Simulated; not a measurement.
# Neighbours in SiC, shell by shell

SiC, tetragonal, space group P4/mmm (No. 123); a = 2.789 Å and c = 2.519 Å. Cell and atoms were relaxed with PBEsol.

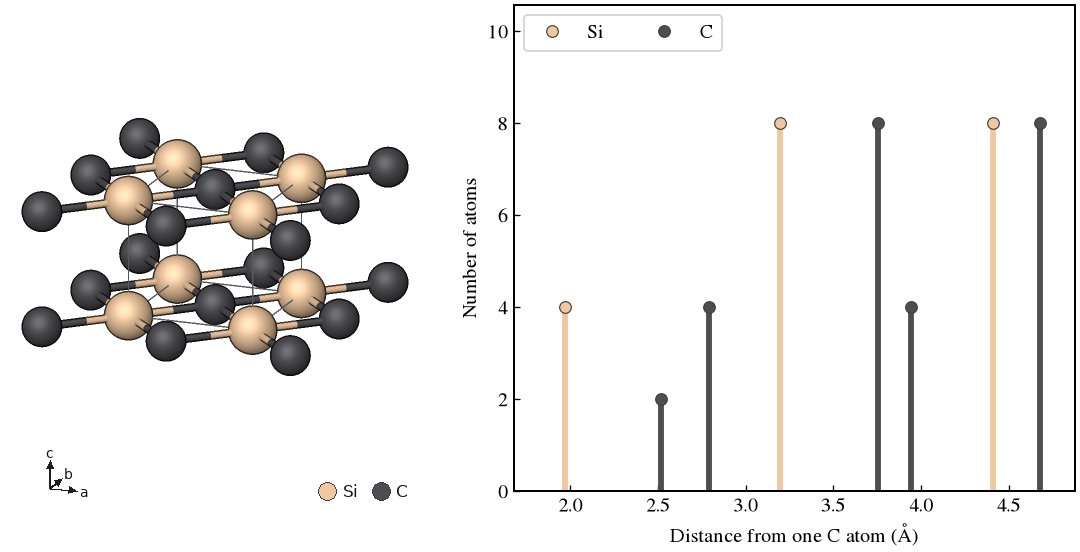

Counting outward from one C, the atoms come in shells: 4 Si at 1.97 Å, 2 C at 2.52 Å, 4 C at 2.79 Å and 8 Si at 3.20 Å. A pair distribution function has its peaks at these distances, each broadened by the atoms' motion. The nearest other C atoms lie 2.52 Å away, 1.28 times as far as the first shell.

| distance (Å) | element | atoms |
| --- | --- | --- |
| 1.972 | Si | 4 |
| 2.519 | C | 2 |
| 2.789 | C | 4 |
| 3.199 | Si | 8 |
| 3.758 | C | 8 |
| 3.944 | C | 4 |
| 4.409 | Si | 8 |
| 4.679 | C | 8 |

This arrangement was built for the calculation; it isn't taken from a measured crystal.

Run time: 4.7 min on 4 threads of Arm Neoverse V1, shared host (cell relaxation, PBEsol, SiC, 8 atoms, k-mesh 14×8×8, cutoff 1115.7 eV).
